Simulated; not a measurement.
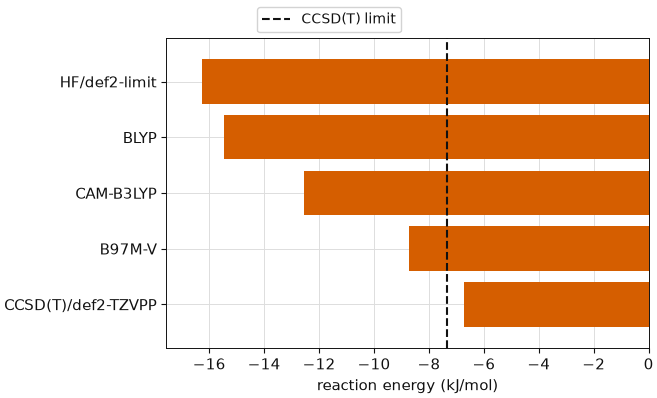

Electronic reaction energy of C₄H₁₁N (CC(C)CN) + CH₅BO (BOC) → C₂H₇BO (BOCC) + C₃H₉N (CCCN) (SMILES in brackets) at several levels (functionals in def2-TZVPP unless a basis is named), isolated molecules at PBE0-D4 triple-zeta geometries, minima by their frequencies, no zero-point or thermal terms. The line is frozen-core CCSD(T) at the basis limit (MP2 extrapolated from triple and quadruple zeta, plus CCSD(T) less MP2 in a smaller set). No dispersion term is added to BLYP and CAM-B3LYP. The distance of CCSD(T)/def2-TZVPP to the limit includes basis error.

### Which level comes closest to the line (CCSD(T) limit), and which misses most?

Closest CCSD(T)/def2-TZVPP (−6.7 kJ/mol), against −7.4 kJ/mol; farthest HF/def2-limit (−16.3 kJ/mol).

### Give the values.

```tsv
level	kJ/mol	less CCSD(T) limit
HF/def2-limit	−16.3	−8.9
BLYP	−15.5	−8.1
CAM-B3LYP	−12.5	−5.2
B97M-V	−8.7	−1.4
CCSD(T)/def2-TZVPP	−6.7	0.6
CCSD(T) limit	−7.4	0.0
```

Caveats: one conformer of each flexible molecule.
